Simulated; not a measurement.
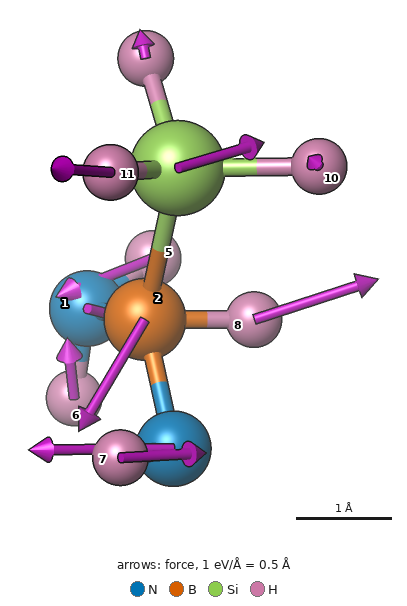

Starting geometry of BSiN2H7 with the computed forces as purple arrows. Style: ball-and-stick. Shown from a free direction.

The run was meant to prepare an end point of a later path (hydrogen shift) calculation, from a guessed geometry; whether the relaxed structure still is that end point isn't judged here.

Computed with an electronic-structure code, UKS PBE0/def2-SVP. (collinear spin; force threshold 0.02 eV/Å; at most 50 steps)

### What follows when this structure is relaxed?

It isn't relaxed: the largest force vector, on an N atom, is 3.38 eV/Å. The final displacements follow the starting forces only in part (cosine between the two patterns 0.37). An H atom moves most after the best rigid fit: 2.01 Å. Largest moves by element: H 2.01 Å, B 1.49 Å, N 1.43 Å, Si 0.96 Å. Some distances before and after: B–H 1.170 → 3.806 Å, B–Si 1.961 → 4.105 Å, H–Si 2.222 → 1.491 Å, B–N 1.501 → 1.248 Å. New bonds form: H–Si (2.22 → 1.49 Å). Bonds break: B–H (1.17 → 3.81 Å), B–Si (1.96 → 4.10 Å). Among the angles between lasting bonds that change: B–N–H 107.2° → 177.4°, N–B–N 119.3° → 178.7°, B–N–H 108.5° → 119.3°. After 37 accepted moves (39 points after the start) the energy has fallen by 399.4 kJ/mol. The largest force component goes from 3.2 to 0.019 eV/Å. The line search rejected the trial steps at points 13, 29 of the run, counted from 0.

Cost: the PBE0/def2-SVP relaxation behind this (11 atoms in its input) needed 1.8 min of wall time on 2 threads of Arm Neoverse V2, with a peak memory of 0.28 GiB. Command: `dft run input.yaml --threads 2 --pin off --max-ram 3072MiB --backend cpu --events-out ev --progress --plain --runs-dir out`. The host was shared, and the program was a development build.
